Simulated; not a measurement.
## Single-point calculation, with input and output: NaTmO2

NaTmO2 (R-3m, 4 atoms in the cell), set up with DFT, PBE, plane waves, PAW.

The structure was built on a prototype by a generator; it need not be a known phase.

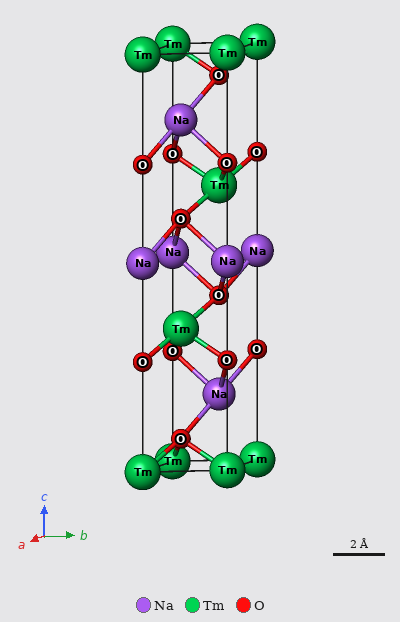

Fig. 1: The structure (ball-and-stick view of the cell 3 times as large as that of the calculation, set on its symmetry axes, seen slightly off an axis). An atom can appear more than once, as a periodic image. Near neighbours in the periodic cell (some may lie outside the picture): Na has 6 O at 2.54 Å; Tm has 6 O at 2.28 Å; O has 3 Na at 2.54 Å and 3 Tm at 2.28 Å.

## Input file
```yaml
crystal:
  lattice:
    - [1.695073086375, 0.9786509027146, 5.5428811296]
    - [-1.695073086375, 0.9786509027146, 5.5428811296]
    - [0.0, -1.957301805429, 5.5428811296]
  atoms:
    - { symbol: Na, position: [0.5, 0.5, 0.5] }
    - { symbol: Tm, position: [0.0, 0.0, 0.0], spin: 2.0 }
    - { symbol: O, position: [0.2635918509, 0.2635918509, 0.2635918509] }
    - { symbol: O, position: [0.7364081491, 0.7364081491, 0.7364081491] }
basis:
  ecutwfc: 420
  ecutrho_ratio: 4
  xc_grid: 1
kpoints:
  mp_grid: { grid: [12, 12, 12] }
hamiltonian:
  xc: pbe
  pseudopotentials: { kind: paw, source: jth }
scf:
  occupations: { method: gaussian, width: 0.05 }
output:
  forces: true
  stress: true
magnetization:
  spin_polarized: true
```

Machine: 2 threads of Arm Neoverse V2, 24 GiB of memory available, shared host.

Command:
```bash
dft run input.yaml --threads 2 --pin off --max-ram 2662MiB --backend cpu --events-out ev --progress --plain --runs-dir out
```

## What the program printed
```
Error: no pseudopotential record for Tm at [file] Nothing was run.
  By this build's list the table `kind: paw`, `source: jth` of `hamiltonian.pseudopotentials` has no Tm in this build's library.
Fix: take Tm from another table that serves this run, or name a record of your own for Tm alone.
  `kind`, and `accuracy` or `source` (`level` with this project's own files alone, `core` of norm-conserving files with no table named), under `hamiltonian.pseudopotentials` apply to every element of the deck. For PBE this build's library has files of Tm, which may not all serve this run, under
    kind: paw      source: dft, or accuracy: standard or stringent (the limits of `source: dft`: that key's Limitations)
    kind: nc       accuracy: lanthanide_3plus (`lanthanide_3plus` for 3+ ions alone)
  To change Tm alone, name a record of the deck's `kind` under `hamiltonian.pseudopotentials.paw`, as `Tm: <path>` (`python -m dft.pseudopotential add <file.upf> <file.paw>` makes one from a UPF file).
  `python` is the interpreter of the environment that holds the engine's wheel, or a checkout's `.venv/bin/python`.
```

## Outcome

| quantity | value |
| --- | --- |
| outcome | refused by the program |
| space group (tolerance 0.01 Å) | R-3m (166) |

## Diagnosis

Settings chosen away from the usual ones: hamiltonian.pseudopotentials = {"kind": "paw", "source": "jth"}, basis.xc_grid = 1. The program refused the input: “no pseudopotential record for Tm at [file] Nothing was run. By this build's list the table `kind: paw`, `source: jth` of `hamiltonian.pseudopotentials` has no Tm in this build's library. Fix: take Tm from another table that serves this run, or name a record of your own for Tm alone …”

Cost: the run behind this (4 atoms in its input) lasted 0.03 s of wall time on 2 threads of Arm Neoverse V2. The machine was shared, and the program was a development build.
